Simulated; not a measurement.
H4OSi···CH4···NH3

Input

```
crystal:
  periodic: [false, false, false]
  atoms:
    - {symbol: Si, position_ang: [-0.563305, 1.517945, -0.857870]}
    - {symbol: C, position_ang: [2.316728, -1.367423, 0.336079]}
    - {symbol: H, position_ang: [-0.228171, 0.320695, -1.661940]}
    - {symbol: H, position_ang: [0.282276, 1.623100, 0.352995]}
    - {symbol: H, position_ang: [-0.251374, 2.712129, -1.708955]}
    - {symbol: H, position_ang: [-2.270160, -0.297276, 0.747642]}
    - {symbol: O, position_ang: [-2.189617, 1.639993, -0.524557]}
    - {symbol: H, position_ang: [1.316729, -0.937815, 0.281239]}
    - {symbol: N, position_ang: [-1.338237, -0.693324, 0.768782]}
    - {symbol: H, position_ang: [2.855893, -0.931995, 1.177365]}
    - {symbol: H, position_ang: [2.248576, -2.447270, 0.470023]}
    - {symbol: H, position_ang: [2.854882, -1.152716, -0.587029]}
    - {symbol: H, position_ang: [-2.601870, 2.408886, -0.919871]}
    - {symbol: H, position_ang: [-1.385133, -1.630900, 0.390598]}
    - {symbol: H, position_ang: [-1.047118, -0.764030, 1.735499]}
basis:
  gaussian: {orbitals: def2-TZVPP}
hamiltonian: {xc: pbe0, dispersion: d4}
output: {orbitals: {seedname: orbitals}}
```

Run with:

```sh
dft run in.yaml --threads 8 --pin off --events-out ev --progress --plain --max-ram 19148MiB
```

The product side of a reaction path; geometry: PBE0-D4/def2-TZVP.

Level of theory: RKS PBE0-D4/def2-TZVPP.

### What can the converged electron density and electron localisation function tell about the bonding?

Si1···N9 (2.85 Å): the density falls to about 0.11 e/Å³ on the way; the ELF is about 0.10 at the midpoint.
Si–O (1.66 Å): ρ at the midpoint is about 1.1 e/Å³; the ELF peaks at about 0.90 between the atoms (a polar covalent bond).
O–H (0.96 Å): the density is about 3.8 e/Å³ at the midpoint; the ELF climbs to about 1 towards the hydrogen, as it does in any bond to H (an ordinary covalent bond to hydrogen).
N–H (1.01 Å): the density is about 2.9 e/Å³ at the midpoint; the ELF climbs to about 1 towards the hydrogen; a covalent bond by its length.

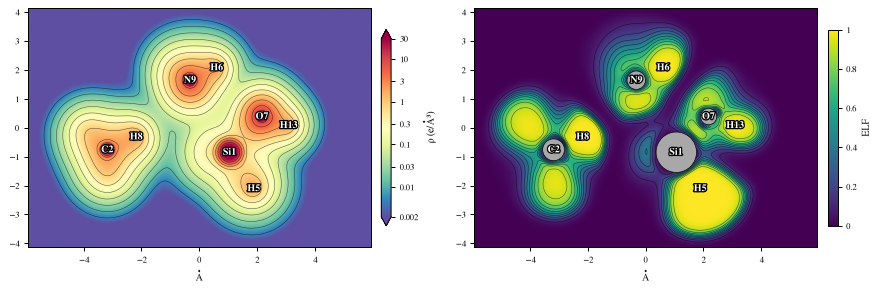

Computed electron density and electron localisation function on the plane of atoms Si1, O7 and H13, in this order. Grey discs cover the atomic cores in the ELF map. 

A run of the PBE0-D4/def2-TZVPP calculation behind this (15 atoms in its input) took 1.9 s (wall time) on 8 threads of Arm Neoverse V2. The host was shared, so the time is rough. The program was a development build.
